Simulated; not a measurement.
# (110) slab of zincblende GaSb, 10.8 Å thick as cut, bare faces

Aim: relax the faces, then place the frontier levels against the vacuum by PBEsol and HSE06.

All numbers are computed with an electronic-structure code (PAW, plane waves).

### 1 The system as built

12 atoms (6 Ga, 6 Sb); a = 4.323 Å, b = 6.113 Å, c = 23.807 Å, α = 90.00°, β = 90.00°, γ = 90.00°. All atoms were shaken off their sites by about 0.02 Å along each axis.

Steps to follow: (2) PBEsol relaxation at a 6×4×1 mesh, on 1 × NVIDIA H100 80GB HBM3 with 2 threads of AMD EPYC 7R13; (3) HSE06 single point at a 4×3×1 mesh, on 1 × NVIDIA H100 80GB HBM3 with 2 threads of AMD EPYC 7R13.

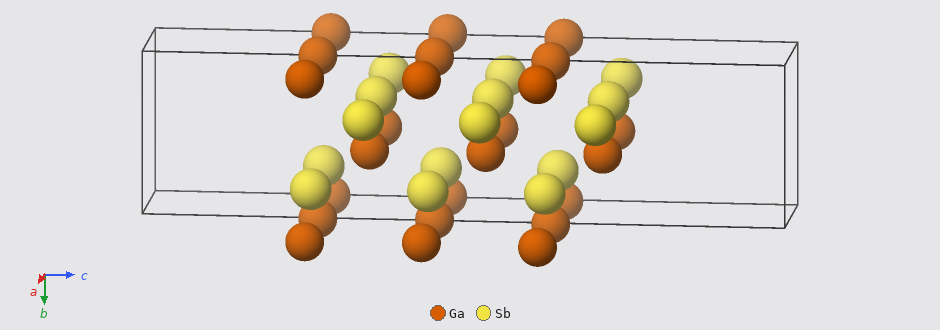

Start, viewed from the side, with c running across the picture; gallium orange, antimony yellow. 2×1×1 cells are drawn. Atoms on faces are repeated.

Structure file:

```
CELL_PARAMETERS angstrom
3.05670 -3.05670 0.00000
0.00000 0.00000 6.11339
-16.83413 -16.83413 0.00000
ATOMIC_POSITIONS crystal
Ga 0.00432 0.00616 0.63594
Ga 0.00440 0.00437 0.27346
Ga 0.99519 0.99566 0.45499
Ga 0.49471 0.50398 0.54490
Ga 0.49541 0.49870 0.72700
Ga 0.49626 0.50501 0.36408
Sb 0.00252 0.24753 0.54582
Sb 0.00455 0.24723 0.72603
Sb 0.00607 0.24732 0.36453
Sb 0.49759 0.75034 0.45494
Sb 0.50130 0.74941 0.63687
Sb 0.50216 0.75261 0.27246
```

### 2 PBEsol relaxation in the fixed cell

in.yaml reads:

```yaml
crystal:
  lattice:
    - [3.056697, -3.056697, 0.000000]
    - [0.000000, 0.000000, 6.113393]
    - [-16.834130, -16.834130, 0.000000]
  atoms:
    - { symbol: Ga, position: [0.004321, 0.006156, 0.635945] }
    - { symbol: Ga, position: [0.004400, 0.004374, 0.273461] }
    - { symbol: Ga, position: [0.995188, 0.995657, 0.454991] }
    - { symbol: Ga, position: [0.494712, 0.503981, 0.544900] }
    - { symbol: Ga, position: [0.495415, 0.498697, 0.727003] }
    - { symbol: Ga, position: [0.496259, 0.505013, 0.364081] }
    - { symbol: Sb, position: [0.002525, 0.247531, 0.545823] }
    - { symbol: Sb, position: [0.004550, 0.247232, 0.726032] }
    - { symbol: Sb, position: [0.006068, 0.247323, 0.364528] }
    - { symbol: Sb, position: [0.497593, 0.750336, 0.454937] }
    - { symbol: Sb, position: [0.501299, 0.749413, 0.636866] }
    - { symbol: Sb, position: [0.502165, 0.752607, 0.272464] }
kpoints:
  mp_grid: { grid: [6, 4, 1] }
hamiltonian:
  xc: pbesol
scf:
  occupations: { method: fermi_dirac, width: 0.01 }
relax:
  f_tol: 0.03
  max_steps: 80
  escape_saddle: false
  adjacent_minimum: "off"
output:
  forces: true
  eigenvalues: true
  populations: true
  write_density: true
  write_potential: true
  elf: true
  volumetric_format: npy
```

Command:

```sh
dft run in.yaml --threads 2 --pin off --max-ram 61750MiB --runs-dir r --events-out ev --progress --plain --backend cuda --devices 0, --max-vram 37GiB
```

What it wrote:

```text
Pseudopotentials: kind: paw
Functional definition: PBEsol
  exchange = pbesol_x
  correlation = pbesol_c
Crystal: 12 atoms, lattice volume = 629.152 Å³
Basis set: ecut = 420 eV, 12333 PW (Γ), exchange–correlation on 60×90×320 points (8 copies of the dense FFT grid, shifted against one another)
Bands: 101, of which v1, the nominal top of the filled ones, is band 84 counted from 1 (83 counted from 0)
Symmetry: 1 space group operations
Space group: P1 (ITA 1), of the structure as read, at distance tolerance 8.6e-5 Å
k-points: 14 of 24 (time reversal used)
Non-local potential: Ga, projectors of the file, l = 0: 2, l = 1: 2, l = 2: 3, l = 3: 1
Non-local potential: Sb, projectors of the file, l = 0: 2, l = 1: 2, l = 2: 2, l = 3: 2
PAW form: soft (Blöchl's): semilocal exchange-correlation on the pseudo side does not see the compensation charge
PAW frozen core: Ga, regenerated for the run's functional, and the local potential with it (the file was generated under x = pbe(κ = 0.804, μ = 0.2195149727645171), c = pbe(β = 0.06672455060314922))
PAW frozen core: Sb, regenerated for the run's functional, and the local potential with it (the file was generated under x = pbe(κ = 0.804, μ = 0.2195149727645171), c = pbe(β = 0.06672455060314922))
PAW one-centre angular grid: Ga, 590 points (default); XC on 64 Gauss nodes
PAW one-centre angular grid: Sb, 590 points (default); XC on 64 Gauss nodes
Initial density: superposition of atomic densities (neutral atoms: chi_scale 0, normalization atom), corrected by the library's trained network
Initial wavefunctions: pseudopotential atomic-orbital guess
Functional: x = pbesol(κ = 0.804, μ = 0.12345679012345678), c = pbesol(β = 0.046)
SCF iter   1: F=—  HF=-60906.047985 eV  |F-HF|=—  |Δ(HF+E_count)|=         —  Δρ=2.54e-3  dr2=9.33e-2  ethr=1.77e-3  ⟨swp⟩=6.7  Hψ=5488  notcnv=0  defer=18
preconditioner: auto → LDOS  [insulator: Δε(μ)=0.068 eV  Ē_g=13.343 eV  σ=0.010 eV  W_gap=0.93  n_scr=118 (ndim 8)  ℏωp=15.4 eV  f_vac=0.433  D(μ)=0.54/eV (n_scr^D=2)  ε∞_Penn≈2.3  β→1.0]
SCF iter   2: F=—  HF=-60906.028356 eV  |F-HF|=—  |Δ(HF+E_count)|=   1.96e-2  Δρ=9.89e-4  dr2=1.13e-2  ethr=5.55e-5  ⟨swp⟩=3.0  Hψ=2596  notcnv=0  defer=136
SCF iter   3: F=—  HF=-60906.027772 eV  |F-HF|=—  |Δ(HF+E_count)|=   5.83e-4  Δρ=6.25e-4  dr2=4.23e-3  ethr=6.71e-6  ⟨swp⟩=3.0  Hψ=2654  notcnv=0  defer=136
SCF iter   4: F=—  HF=-60906.026688 eV  |F-HF|=—  |Δ(HF+E_count)|=   1.08e-3  Δρ=2.43e-4  dr2=7.86e-4  ethr=2.52e-6  ⟨swp⟩=2.0  Hψ=2556  notcnv=0  defer=136
SCF iter   5: F=—  HF=-60906.026493 eV  |F-HF|=—  |Δ(HF+E_count)|=   1.95e-4  Δρ=5.84e-5  dr2=7.09e-5  ethr=4.68e-7  ⟨swp⟩=2.0  Hψ=2037  notcnv=0  defer=136
SCF iter   6: F=-60906.026491 eV  HF=-60906.026495 eV  |F-HF|=3.78e-6  |Δ(HF+E_count)|=   2.07e-6  Δρ=2.56e-5  dr2=8.59e-6  ethr=1.34e-8  ⟨swp⟩=21.5  Hψ=18004  notcnv=0
SCF 1 converged in 6 iterations: F = -60906.026491 eV  dr2 = 8.59e-6
relax step   1: F+E_penalty+E_count = -60906.02649136 eV  Δ(F+E_penalty+E_count) = +0.000e0 eV  max|allowed force component| = 1.018e0 eV/Å  Δτ_max = 0.0000 Å  (6 SCF iters, dr2 threshold 2.25e-5 eV, accepted)
Initial density: handed on by an earlier stage of this run
Initial wavefunctions: those handed on with the density
iter 1 solved again at ethr=3.44e-5 eV; its pass at ethr=3.10e-3 eV (dr2=5.78e-2 eV) is discarded
SCF iter   1: F=—  HF=-60906.806844 eV  |F-HF|=—  |Δ(HF+E_count)|=         —  Δρ=4.26e-3  dr2=5.82e-2  ethr=3.44e-5  ⟨swp⟩=2.5  Hψ=5160  notcnv=0  defer=138
preconditioner: auto → Resta (q_TF=auto, 2.189 Å⁻¹)  ε∞=2.3  [insulator: Δε(μ)=0.478 eV  Ē_g=13.400 eV  σ=0.010 eV  W_gap=1.00  n_scr=118 (ndim 8)  ℏωp=15.4 eV  f_vac=0.431  D(μ)=0.00/eV (n_scr^D=0)  ε∞_Penn≈2.3  vacuum switching on, ρ_ref=1.3e-2 e/Å³]
SCF iter   2: F=—  HF=-60906.798496 eV  |F-HF|=—  |Δ(HF+E_count)|=   8.35e-3  Δρ=2.09e-3  dr2=1.58e-2  ethr=3.44e-5  ⟨swp⟩=2.7  Hψ=1560  notcnv=0  defer=138
SCF iter   3: F=—  HF=-60906.802806 eV  |F-HF|=—  |Δ(HF+E_count)|=   4.31e-3  Δρ=6.16e-4  dr2=4.78e-2  ethr=9.39e-6  ⟨swp⟩=3.2  Hψ=1876  notcnv=0  defer=149  recentre
SCF iter   4: F=—  HF=-60906.798360 eV  |F-HF|=—  |Δ(HF+E_count)|=   4.45e-3  Δρ=2.61e-4  dr2=3.17e-3  ethr=9.39e-6  ⟨swp⟩=2.9  Hψ=1690  notcnv=0  defer=150
SCF iter   5: F=—  HF=-60906.798324 eV  |F-HF|=—  |Δ(HF+E_count)|=   3.57e-5  Δρ=1.55e-4  dr2=1.71e-3  ethr=1.89e-6  ⟨swp⟩=1.9  Hψ=1542  notcnv=0  defer=148
SCF iter   6: F=—  HF=-60906.798200 eV  |F-HF|=—  |Δ(HF+E_count)|=   1.24e-4  Δρ=7.30e-5  dr2=4.19e-5  ethr=1.02e-6  ⟨swp⟩=1.8  Hψ=1424  notcnv=0  defer=148
SCF iter   7: F=-60906.798216 eV  HF=-60906.798214 eV  |F-HF|=1.87e-6  |Δ(HF+E_count)|=   1.33e-5  Δρ=3.19e-5  dr2=6.16e-6  ethr=2.49e-8  ⟨swp⟩=19.6  Hψ=15444  notcnv=0
SCF 2 converged in 7 iterations: F = -60906.798216 eV  dr2 = 6.16e-6
relax step   2: F+E_penalty+E_count = -60906.79821561 eV  Δ(F+E_penalty+E_count) = -7.717e-1 eV  max|allowed force component| = 5.299e-1 eV/Å  Δτ_max = 0.1949 Å  (7 SCF iters, dr2 threshold 6.48e-5 eV, accepted)
SCF iter   1: F=—  HF=-60907.178945 eV  |F-HF|=—  |Δ(HF+E_count)|=         —  Δρ=4.13e-3  dr2=6.89e-2  ethr=2.58e-4  ⟨swp⟩=5.6  Hψ=3616  notcnv=0  defer=104
preconditioner: auto → Resta (q_TF=auto, 2.189 Å⁻¹)  ε∞=2.3  [insulator: Δε(μ)=0.549 eV  Ē_g=13.405 eV  σ=0.010 eV  W_gap=1.00  n_scr=118 (ndim 8)  ℏωp=15.4 eV  f_vac=0.434  D(μ)=0.00/eV (n_scr^D=0)  ε∞_Penn≈2.3  vacuum switching on, ρ_ref=1.3e-2 e/Å³]
SCF iter   2: F=—  HF=-60907.175065 eV  |F-HF|=—  |Δ(HF+E_count)|=   3.88e-3  Δρ=2.12e-3  dr2=4.41e-2  ethr=4.10e-5  ⟨swp⟩=3.4  Hψ=2270  notcnv=0  defer=149
[... from here the SCF cycle lines were not kept, up to the last twenty ...]
relax step   3: F+E_penalty+E_count = -60907.17413469 eV  Δ(F+E_penalty+E_count) = -3.759e-1 eV  max|allowed force component| = 2.699e-1 eV/Å  Δτ_max = 0.1950 Å  (7 SCF iters, dr2 threshold 1.76e-5 eV, accepted)
[... 4 lines left out ...]
relax step   4: F+E_penalty+E_count = -60907.30534474 eV  Δ(F+E_penalty+E_count) = -1.312e-1 eV  max|allowed force component| = 1.332e-1 eV/Å  Δτ_max = 0.1699 Å  (6 SCF iters, dr2 threshold 1.89e-5 eV, accepted)
[... 10 lines left out ...]
relax step   5: F+E_penalty+E_count = -60907.32140332 eV  Δ(F+E_penalty+E_count) = -1.606e-2 eV  max|allowed force component| = 2.061e-2 eV/Å  Δτ_max = 0.0849 Å  (7 SCF iters, dr2 threshold 4.32e-6 eV, accepted)
iter 1 solved again at ethr=9.02e-10 eV; its pass at ethr=3.10e-3 eV (dr2=1.52e-6 eV) is discarded
SCF iter   1: F=—  HF=-60907.321422 eV  |F-HF|=—  |Δ(HF+E_count)|=         —  Δρ=5.38e-6  dr2=1.51e-6  ethr=9.02e-10  ⟨swp⟩=1.0  Hψ=3388  notcnv=0
preconditioner: auto → Resta (q_TF=auto, 2.189 Å⁻¹)  ε∞=2.3  [insulator: Δε(μ)=0.448 eV  Ē_g=13.399 eV  σ=0.010 eV  W_gap=1.00  n_scr=118 (ndim 8)  ℏωp=15.4 eV  f_vac=0.440  D(μ)=0.00/eV (n_scr^D=0)  ε∞_Penn≈2.3  vacuum switching on, ρ_ref=1.3e-2 e/Å³]
SCF iter   2: F=—  HF=-60907.321405 eV  |F-HF|=—  |Δ(HF+E_count)|=   1.72e-5  Δρ=3.54e-6  dr2=1.27e-6  ethr=9.01e-10  ⟨swp⟩=2.0  Hψ=1451  notcnv=0
SCF iter   3: F=-60907.321405 eV  HF=-60907.321405 eV  |F-HF|=3.61e-8  |Δ(HF+E_count)|=   1.32e-7  Δρ=2.17e-6  dr2=2.87e-8  ethr=5.95e-11  ⟨swp⟩=9.1  Hψ=9956  notcnv=0
SCF 6 converged in 3 iterations: F = -60907.321405 eV  dr2 = 2.87e-8
relax step   6: F+E_penalty+E_count = -60907.32140457 eV  Δ(F+E_penalty+E_count) = -1.253e-6 eV  max|allowed force component| = 2.048e-2 eV/Å  Δτ_max = 0.0000 Å  (3 SCF iters, accepted)
SCF converged after 3 iterations
Free energy (F): -60907.321405 eV
Harris-Foulkes:  -60907.321405 eV  (|F-HF|=3.61e-8)
Internal energy: -60907.321405 eV  (E = F + TS)
E sigma→0 (E₀):  -60907.321405 eV
Fermi energy:    2.295688 eV
--- Per-component energies (eV) ---
  E_band       = -2489.292889
  E_kinetic    = 1937.092436
  E_local      = -106775.725829  (includes V_loc(G=0)·N_el)
  E_nonlocal   = 4737.616851
  E_hartree    = 51982.364604
  E_xc         = -1232.391208
  E_vxc        = -923.211290  (∫ρ·V_xc dr)
  E_paw        = -38693.006758  (= ΣΔE_a)
  E_vpaw       = -5429.805413  (= ΣTr[D̂ρ^β])
  E_aug_tail   = -0.000706  (compensation charges beyond the density's cutoff)
  E_ewald      = 27129.560196
  E_core_change = 7.169009  (= ΣΔE_core)
  E_smearing   = -0.000000  (= −TS)
  E_closure    = -0.000000  (closes the sum)
  Σ components = -60907.321405   (vs F -60907.321405, Δ=0.00e0)
--- Forces (eV/Å), atoms counted from 1 ---
  atom   1  Ga    -0.01377149    -0.01223201    -0.00382371
  atom   2  Ga    -0.00898434    -0.00694018     0.02048365
  atom   3  Ga     0.01379749     0.01288377     0.01739023
  atom   4  Ga    -0.01050236    -0.01087594     0.00850748
  atom   5  Ga     0.00551025     0.00598609     0.01587970
  atom   6  Ga     0.00899793     0.00897165    -0.01497713
  atom   7  Sb    -0.00543856    -0.00529737    -0.01834564
  atom   8  Sb     0.00799396     0.00561339    -0.00304011
  atom   9  Sb    -0.01141125    -0.01217262     0.00065864
  atom  10  Sb     0.00428373     0.00546637    -0.01219187
  atom  11  Sb     0.01550454     0.01598717    -0.00319059
  atom  12  Sb    -0.00597287    -0.00738362    -0.00734498
  max |Σ_I F_I| component: 7.02e-6 eV/Å
--- Band table (eV; the first three rows and the last of 14) ---
  k-point 0: bands = [... 72 lower levels ..., "-1.0941", "-0.4587", "-0.3103", "0.0284", "0.0719", "0.3964", "0.6767", "1.3089", "1.4940", "1.5854", "1.8166", "2.0748", "2.7470", "3.0521", "3.2389", "3.3606", "3.7382", "3.9790", "4.0085", "4.6111", "5.0415", "5.0552", "5.1082", "5.4881", ... 5 higher levels ...]
  k-point 1: bands = [... 72 lower levels ..., "-0.5675", "-0.4754", "-0.0839", "0.2637", "0.3682", "0.5174", "0.7763", "1.2314", "1.2804", "1.4780", "1.4942", "1.5442", "2.8452", "2.8758", "3.1515", "3.3946", "3.6910", "3.6918", "4.1489", "4.8160", "4.9209", "4.9437", "5.6540", "5.8222", ... 5 higher levels ...]
  k-point 2: bands = [... 72 lower levels ..., "0.2225", "0.2254", "0.5500", "0.5518", "0.6162", "0.6172", "0.7892", "0.7932", "1.0491", "1.0505", "1.1273", "1.1297", "2.5233", "2.5237", "3.2814", "3.2829", "3.7021", "3.7027", "4.8707", "4.8756", "5.0825", "5.0858", "5.5770", "5.5789", ... 5 higher levels ...]
  k-point 13: bands = [... 72 lower levels ..., "-1.1883", "-1.1876", "-0.7865", "-0.7862", "-0.3611", "-0.3592", "0.1828", "0.1832", "0.7124", "0.7150", "1.1186", "1.1196", "2.8243", "2.8254", "4.1169", "4.1175", "4.3225", "4.3254", "5.2857", "5.2885", "5.6067", "5.6101", "5.9920", "5.9944", ... 5 higher levels ...]
--- Relaxed structure (6 steps of the walk, 6 accepted, 0 SCFs on fresh bases) ---
  F+E_penalty+E_count = -60907.32140457 eV   max|allowed force component| = 2.048e-2 eV/Å
  atoms:
    - { symbol: Ga, position: [0.0005636046803467742, 0.023205512720025304, 0.6403525476209936] }
    - { symbol: Ga, position: [0.0005489834588137121, -0.05845854874405672, 0.29513336642426535] }
    - { symbol: Ga, position: [1.000417546511402, 1.0170278894577784, 0.45682394483821204] }
    - { symbol: Ga, position: [0.5003470907997791, 0.5174055040436736, 0.5434454673504318] }
    - { symbol: Ga, position: [0.5000711813118792, 0.4412624477430192, 0.7050420991660953] }
    - { symbol: Ga, position: [0.5003305508978481, 0.5234142501289982, 0.35969342512306013] }
    - { symbol: Sb, position: [0.00035838222105955, 0.266839929796094, 0.5475132971284623] }
    - { symbol: Sb, position: [6.24876983414957e-5, 0.23407242525161626, 0.7385620507369649] }
    - { symbol: Sb, position: [0.00033323880323532507, 0.27121953794734344, 0.36570388606526194] }
    - { symbol: Sb, position: [0.5004375276159257, 0.7665445069246646, 0.4526455705694342] }
    - { symbol: Sb, position: [0.500525126572132, 0.7712398592379781, 0.6345743838994229] }
    - { symbol: Sb, position: [0.5004992794292371, 0.7345466854928654, 0.2615409610773958] }
--- Löwdin populations: 12 sites ---
  site symbol       q [e]
     0     Ga     13.2977
     1     Ga     13.0670
     2     Ga     13.3054
     3     Ga     13.3055
     4     Ga     13.0671
     5     Ga     13.2974
     6     Sb     14.6601
     7     Sb     14.8471
     8     Sb     14.6729
     9     Sb     14.6601
    10     Sb     14.6722
    11     Sb     14.8469
  spilling = 0.001789 (of n_electrons = 168.000000)
```

It took 25 s on 1 × NVIDIA H100 80GB HBM3 with 2 threads of AMD EPYC 7R13, shared host; peak host memory 1.4 GiB.

Recorded steps of the relaxation:

```
accepted step  energy change (eV)  largest force component (eV/Å)  SCF cycles
            1               0.000                           1.018           6
            2              -0.772                           0.530           7
            3              -1.148                           0.270           7
            4              -1.279                           0.133           6
            5              -1.295                           0.021           7
            6              -1.295                           0.020           3
```

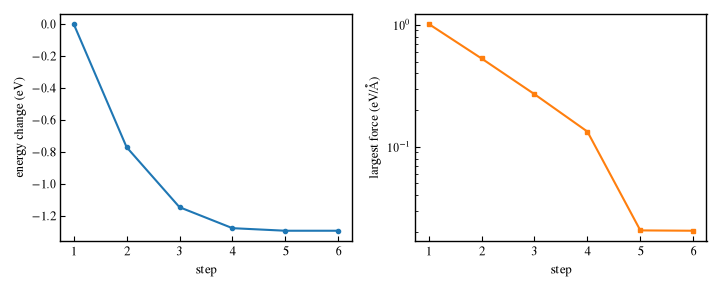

Energy and largest force component along the relaxation.

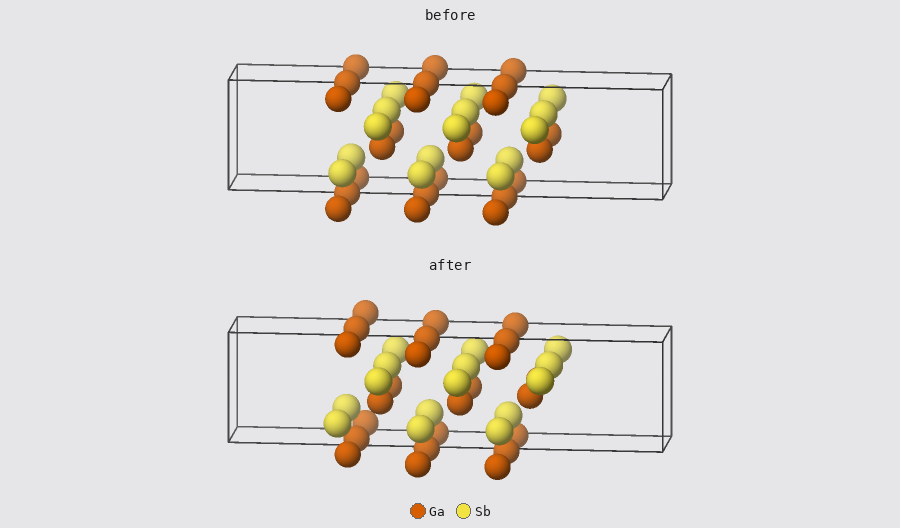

The cell before and after the relaxation. 2×1×1 cells are drawn.

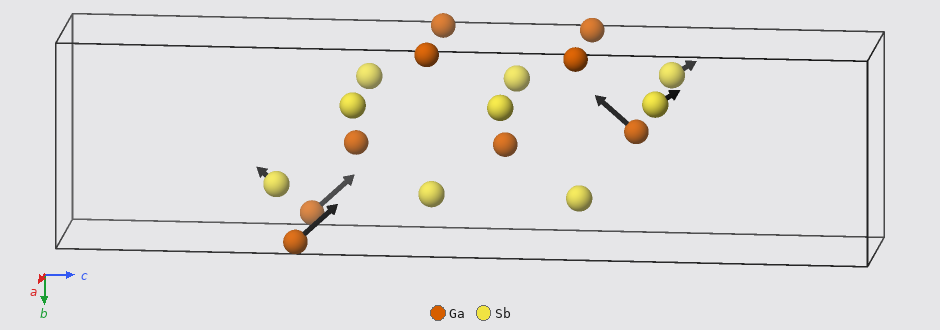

The relaxed cell; black arrows show the larger shifts of the atoms, drawn 2 times longer.

Bond lengths by pair after relaxation (within a distance cut, which drops stretched bonds):

```
 pair  count  mean (Å)  spread (Å)  least   most
Ga–Sb     22     2.650       0.016  2.624  2.670
```

Spacing of the frontier levels at a 6×4×1 mesh: 0.45 eV (2.075 to 2.523 eV).

The top filled level lies 4.49 eV and the lowest empty level 4.04 eV below the vacuum level.

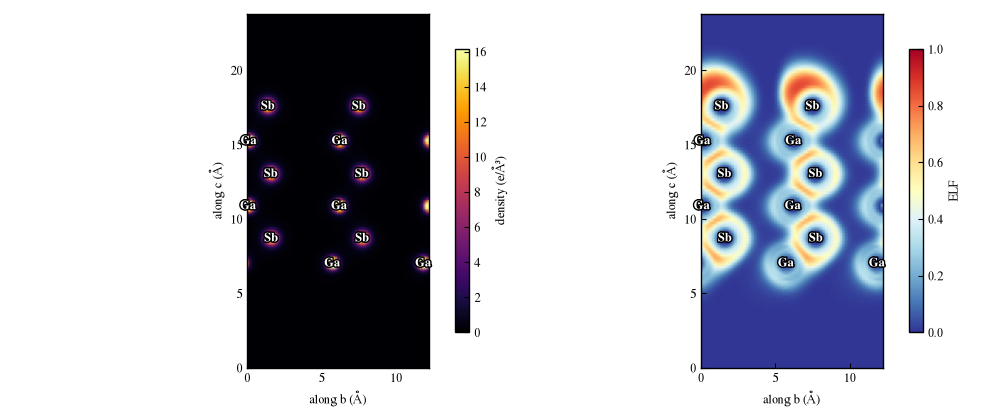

Density (left) and ELF (right) in a lattice plane of the grid's cell (edges 6.11 and 23.81 Å, at 0.000 of the third edge), which holds Ga and Sb. Only atoms in the plane are labelled; the density scale stops at 16.15 e/Å³. Both are smooth fields of the valence electrons: close to the nuclei they are not physical.

The highest ELF values outside the cores: 0.86 beside Sb, off the lines to its neighbours, 1.6 Å from Sb; 0.71 on the Sb–Ga line, 1.4 Å from Sb; 0.71 on the Ga–Sb line, 1.3 Å from Ga.

(Part 1 of 2 ends here.)
